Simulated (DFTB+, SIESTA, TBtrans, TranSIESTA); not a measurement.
## Transport through 1,4-benzenediamine between two C chains

Which level of theory is enough for the transmission of 1,4-benzenediamine between two C chains? The current runs along the third cell vector; the first and last atoms are layers of the leads.

Method: PBE, numerical atomic orbitals (DZP), PseudoDojo norm-conserving files converted to PSML; other levels are named step by step, in the first sound run; inputs show where later runs differ, in SIESTA 5.4.2, TranSIESTA 5.4.2, TBtrans 5.4.2, DFTB+ 25.1 with libNEGF and DFTB+ 25.1.

### 1. The structure

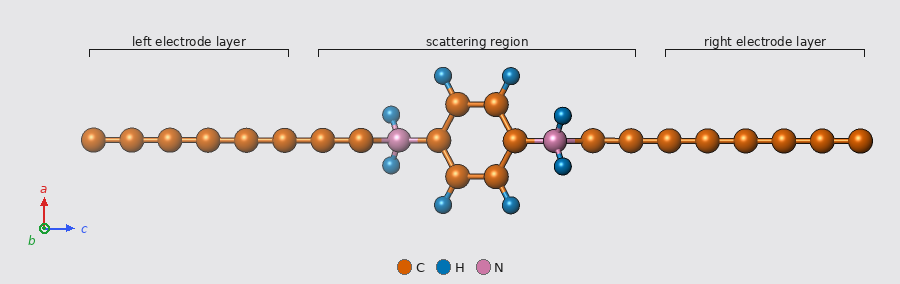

The cell as given, from the side, with the c axis across the page (carbon orange, hydrogen blue, nitrogen pink).

The cell holds 32 atoms: 22 C, 8 H and 2 N. Its edges and angles: a = 10.798 Å, b = 9.000 Å, c = 26.964 Å, α = 90.0°, β = 90.0°, γ = 90.0°. Regions: left electrode layer, 6 atoms (6 C); scattering region, 20 atoms (10 C, 8 H and 2 N); right electrode layer, 6 atoms (6 C). Vacuum lies along a and b. The structure's axis is c.

Coordinates:

```xyz
32
Lattice="10.7977 0.0000 0.0000 0.0000 9.0000 0.0000 0.0000 0.0000 26.9639" Properties=species:S:1:pos:R:3
C     5.3989    4.5000    0.6400
C     5.3989    4.5000    1.9200
C     5.3989    4.5000    3.2000
C     5.3989    4.5000    4.4800
C     5.3989    4.5000    5.7600
C     5.3989    4.5000    7.0400
C     5.3989    4.5000    8.3200
C     5.3989    4.5000    9.6000
H     4.5558    3.2610   10.4686
H     6.2419    3.2610   10.4686
N     5.3989    3.7314   10.7821
C     5.3989    4.0350   12.1480
H     7.5477    4.1511   12.3062
H     3.2500    4.1511   12.3062
C     6.5977    4.2903   12.8143
C     4.2000    4.2903   12.8143
C     6.5977    4.7097   14.1496
C     4.2000    4.7097   14.1496
H     7.5477    4.8489   14.6577
H     3.2500    4.8489   14.6577
C     5.3989    4.9650   14.8159
N     5.3989    5.2686   16.1818
H     6.2419    5.7390   16.4953
H     4.5558    5.7390   16.4953
C     5.3989    4.5000   17.3639
C     5.3989    4.5000   18.6439
C     5.3989    4.5000   19.9239
C     5.3989    4.5000   21.2039
C     5.3989    4.5000   22.4839
C     5.3989    4.5000   23.7639
C     5.3989    4.5000   25.0439
C     5.3989    4.5000   26.3239
```

### 2. The electrode

The half-infinite leads enter through self-energies, which come from the Hamiltonian of one bulk principal layer. This run also gives the lead's Fermi level, to which the junction is matched.

ELEC.fdf

```
SystemLabel ELEC
NumberOfAtoms 6
NumberOfSpecies 3
%block ChemicalSpeciesLabel
  1 6 C
  2 1 H
  3 7 N
%endblock ChemicalSpeciesLabel
LatticeConstant 1.0 Ang
%block LatticeVectors
  10.797708 0.000000 0.000000
  0.000000 9.000000 0.000000
  0.000000 0.000000 7.680000
%endblock LatticeVectors
AtomicCoordinatesFormat Ang
%block AtomicCoordinatesAndAtomicSpecies
  5.398854 4.500000 0.640000 1
  5.398854 4.500000 1.920000 1
  5.398854 4.500000 3.200000 1
  5.398854 4.500000 4.480000 1
  5.398854 4.500000 5.760000 1
  5.398854 4.500000 7.040000 1
%endblock AtomicCoordinatesAndAtomicSpecies
XC.Functional GGA
XC.Authors PBE
PAO.BasisSize DZP
PAO.EnergyShift 0.01 Ry
PAO.SplitNorm 0.15
Mesh.Cutoff 300 Ry
ElectronicTemperature 300 K
Spin non-polarized
MaxSCFIterations 200
SCF.MustConverge true
SCF.DM.Tolerance 0.0001
SCF.H.Tolerance 0.001 eV
SCF.Mixer.Method Pulay
SCF.Mixer.Weight 0.1
SCF.Mixer.History 10
WriteMullikenPop 1
%block kgrid.MonkhorstPack
  1 0 0 0.0
  0 1 0 0.0
  0 0 40 0.0
%endblock kgrid.MonkhorstPack
Diag.ParallelOverK true
TS.HS.Save true
```

Command:

```
OMP_NUM_THREADS=1 siesta ELEC.fdf > dzp.lead.out
```

Output:

```text
[set-up: chosen lines alone; mixer, timer, moment and ruler lines and repeats of a warning are left out throughout]
                           *  WELCOME TO SIESTA  *
reinit: Reading from file ELEC.fdf
reinit: System Label: ELEC
%block PAO.Basis                 # Define Basis set
# WARNING: This information might be incomplete!
C                     2                    # Species label, number of l-shells
 n=2   0   2                         # n, l, Nzeta
   4.484      3.048
   1.000      1.000
 n=2   1   2 P   1                   # n, l, Nzeta, Polarization, NzetaPol
   5.436      3.692
   1.000      1.000
H                     1                    # Species label, number of l-shells
 n=1   0   2 P   1                   # n, l, Nzeta, Polarization, NzetaPol
   5.233      3.529
   1.000      1.000
N                     2                    # Species label, number of l-shells
 n=2   0   2                         # n, l, Nzeta
   3.944      2.617
   1.000      1.000
 n=2   1   2 P   1                   # n, l, Nzeta, Polarization, NzetaPol
   4.781      3.167
   1.000      1.000
%endblock PAO.Basis
siesta: System type = chain
initatomlists: Number of atoms, orbitals, and projectors:      6    78    48
redata: Spin configuration                          = none
redata: Mesh Cutoff                                 =   300.0000 Ry
redata: Max. number of SCF Iter                     =      200
Total number of electrons:    24.000000
siesta: k-grid: Number of k-points = 21
Attempting to read DM from file... Failed...
InitMesh: MESH = 120 x 96 x 90 = 1036800
InitMesh: Mesh cutoff (required, used) =   300.000   314.456 Ry
[...]
iscf     Eharris(eV)        E_KS(eV)     FreeEng(eV)     dDmax    Ef(eV) dHmax(eV)
   scf:    1     -981.217988     -973.692952     -973.696638  1.930650 -6.345013  3.820297
   scf:    2     -973.998097     -973.847581     -973.851266  0.010754 -6.102774  3.246947
   scf:    3     -974.535140     -974.262913     -974.266593  0.067556 -4.767556  0.082176
   scf:    4     -974.116183     -974.200670     -974.204353  0.031273 -5.421449  1.284390
   scf:    5     -974.304740     -974.263340     -974.267021  0.028377 -4.843935  0.020228
mix: Pulay -- inversion failed, > SVD [rank/size] 2 / 4
   scf:    6     -974.263361     -974.263353     -974.267034  0.000473 -4.834341  0.000447
   scf:    7     -974.263353     -974.263353     -974.267034  0.000014 -4.834385  0.000463
SCF Convergence by DM+H criterion
max |DM_out - DM_in|         :     0.0000137786
max |H_out - H_in|      (eV) :     0.0004628137
SCF cycle converged after 7 iterations
[...]
siesta: E_KS(eV) =             -974.2634
[...]
Max    0.000000    constrained
[...]
siesta: Final energy (eV):
siesta:  Band Struct. =    -314.584667
siesta:       Kinetic =     656.701040
siesta:       Hartree =    1385.966018
siesta:         Edftu =       0.000000
siesta:       Eso     =       0.000000
siesta:    Ext. field =       0.000000
siesta:         Exch. =    -314.770930
siesta:         Corr. =     -28.551385
siesta:     Bulk bias =       0.000000
siesta:   Exch.-corr. =    -343.322314
siesta:  Ion-electron =   -3369.659640
siesta:       Ion-ion =     696.051543
siesta:       Ekinion =       0.000000
siesta: D3 dispersion =       0.000000
siesta:         Total =    -974.263353
siesta:         Fermi =      -4.834385
[...]
WARNING: BASIS_ENTHALPY and BASIS_HARRIS_ENTHALPY files are deprecated. They will be removed in future releases.
[...]
Mulliken Atomic Populations:
Atom #   charge [q] valence [e]  Species
     1    -0.000000    4.000000  C
     2     0.000000    4.000000  C
     3    -0.000000    4.000000  C
     4     0.000000    4.000000  C
     5    -0.000000    4.000000  C
     6     0.000000    4.000000  C
--------------------
 Total     0.000000
[...]
InitMesh               1       0.023       0.023     0.23
[...]
Job completed
Job completed
```

It took 11 s on 1 MPI rank of Intel Xeon Platinum 8559C (Emerald Rapids), shared host; peak memory 0.31 GiB.

This step gave:

* free energy: -974.2670 eV
* Fermi energy: -4.834 eV
* orbitals: 78
* largest coupling past the next principal layer: 0 eV

SIESTA lists orbital radii in bohr. The longest on the lead's atoms, 5.44 bohr, is 2.88 Å, so two such orbitals overlap up to 5.75 Å; the nearest atoms of layers two apart are 8.96 Å apart. The projectors of the pseudopotentials let the Hamiltonian reach a little farther than the overlap.

A principal layer may touch only the next one. The stored Hamiltonian has no element past the next layer.

(Part 1 of 4 ends here.)

[Logs are printed without paths, hosts, clocks, repeated set-up lines and the standing remarks that a program may print on its own settings, such as how far it seeks lower states.]

[Hosts, paths, dates, database ids (printed as entryN), source tags and the programs' standing remarks are cut or masked in the printed files.]

[The hand estimate by Mott's formula is printed only where it lies within 25 % of the full integral.]
